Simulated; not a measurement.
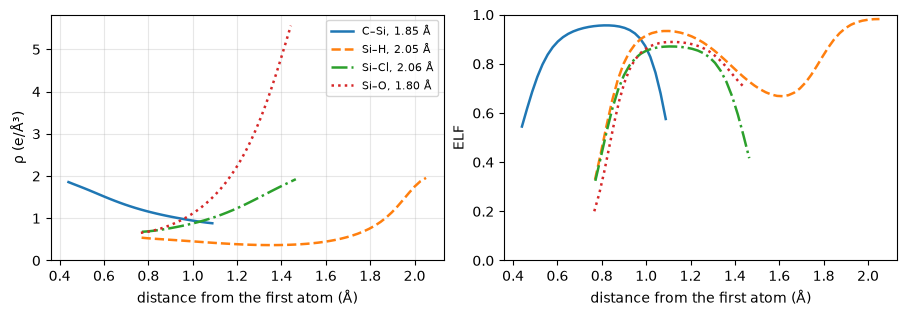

Figure. CH₅Cl₂OSi···H₃Si. Electron density and ELF along straight lines between neighbouring atoms. The curves leave out the atomic cores.

A transition-state structure; geometry: PBE0-D4/def2-TZVP.

All numbers below come from an electronic-structure code, RKS PBE0-D4/def2-TZVPP.

```xyz
14

Si   -0.8098    0.2842   -0.4477
Si    1.1239   -1.4140    0.6500
Cl   -1.2346   -1.2989   -1.6882
Cl   -2.5110    1.4816   -0.8744
C     0.5438    1.4762   -0.8691
H    -0.6298   -0.6371    1.3784
O    -1.3748    0.1324    1.2574
H     1.8261   -1.4618   -0.6670
H     2.1409   -0.9214    1.6343
H     0.8384   -2.8399    1.0083
H     1.4910    0.9719   -1.0537
H     0.2513    2.0634   -1.7423
H     0.6663    2.1578   -0.0223
H    -2.3217    0.0056    1.4363
```

Q: Compare the contacts.

A: C–Si (1.85 Å): ρ at the midpoint is about 1 e/Å³; the ELF peaks at about 0.95 between the atoms, as expected for a shared electron pair.
Si2···H6 (2.05 Å): the density falls to about 0.36 e/Å³ on the way; the ELF peaks at about 0.95 between the atoms.
Si–Cl (2.06 Å): ρ is about 0.91 e/Å³ halfway; the ELF peaks at about 0.85 between the atoms, as expected for a shared but strongly polarised pair.
Si–O (1.80 Å): ρ at the midpoint is about 0.84 e/Å³; the ELF peaks at about 0.90 between the atoms (a polar covalent bond).

Run time: the PBE0-D4/def2-TZVPP run behind this (14 atoms in its input) needed 4.9 s (wall time) on one NVIDIA H100 GPU, with 4 threads of AMD EPYC 7R13. The command was `dft run in.yaml --threads 4 --pin off --events-out ev --progress --plain --max-ram 66560MiB --backend cuda --devices 0, --max-vram 37GiB`. The host and GPU were shared with other jobs. The program was a development build.
